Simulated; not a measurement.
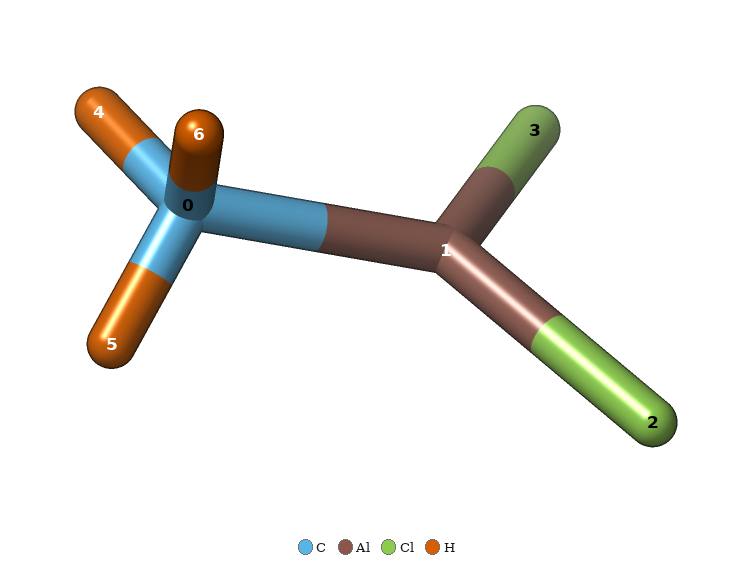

The picture shows the input geometry. Atoms are numbered from 0, in the order of the input.

Input file:

```yaml
crystal:
  periodic: [false, false, false]
  atoms:
    - {symbol: C, position_ang: [-0.174130, 0.933582, -0.165960]}
    - {symbol: Al, position_ang: [0.173824, -0.938317, 0.139961]}
    - {symbol: Cl, position_ang: [1.788760, -1.562700, 1.311004]}
    - {symbol: Cl, position_ang: [-1.027122, -2.444756, -0.670400]}
    - {symbol: H, position_ang: [-1.052790, 1.084405, -0.795386]}
    - {symbol: H, position_ang: [-0.332683, 1.452459, 0.783615]}
    - {symbol: H, position_ang: [0.685342, 1.407429, -0.648535]}
basis:
  gaussian: {orbitals: def2-SVP}
hamiltonian: {xc: {name: PBE}}
md: {timestep: 2 fs, n_steps: 50, ensemble: nvt_langevin, temperature: 300, initial_velocities: maxwell_boltzmann, friction: 0.01, seed: 960}
```

It was started with:

```sh
dft run in.yaml --threads 4 --pin off --events-out ev --progress --plain --max-ram 10444MiB
```

Output (its end):

```
mean field -32705.81236306 eV, -1201.9164355465 hartree, gradient 1.4e-5 eV, S^2 0.000000; 1 other end points of the search recorded, 0 dependent functions left out
the calculation of the forces begins
reference -32705.81239761 eV, -1201.9164368165 hartree; 28, 28 occupied and 55, 55 virtual orbitals, 915 factors
md step    50: t =   100.00 fs  T =   181.2 K  F+E_penalty+E_count = -32705.81236306 eV  E_kin = 0.163980 eV  (26 SCF iters)
Total energy: -32705.81239761 eV, -1201.9164368165 hartree
Atom 0 at    -0.408107     0.924203     0.247559 Å, force    -0.564266    -0.976403     0.465953 eV/Å
Atom 1 at     0.121303    -0.964789     0.261305 Å, force     0.900601     0.982312     1.145048 eV/Å
Atom 2 at     1.922558    -1.472261     1.349747 Å, force    -0.501681     0.096652    -0.432622 eV/Å
Atom 3 at    -1.052221    -2.501133    -0.407664 Å, force    -0.618446    -0.925875    -0.493190 eV/Å
Atom 4 at    -1.098705     1.178607    -0.556940 Å, force    -0.575708     0.060837    -0.296570 eV/Å
Atom 5 at    -0.810043     1.262552     1.234054 Å, force     0.058385    -0.164551    -0.275504 eV/Å
Atom 6 at     0.490049     1.466590     0.050896 Å, force     1.301115     0.927028    -0.113115 eV/Å
Dipole moment:    -0.153002     0.350402    -0.157623 e Å
```

The calculation finished and met its thresholds.

The calculation behind this (7 atoms in its input) took 30 s on 4 threads of Arm Neoverse V2. The host was shared with other jobs. The program was a development build.
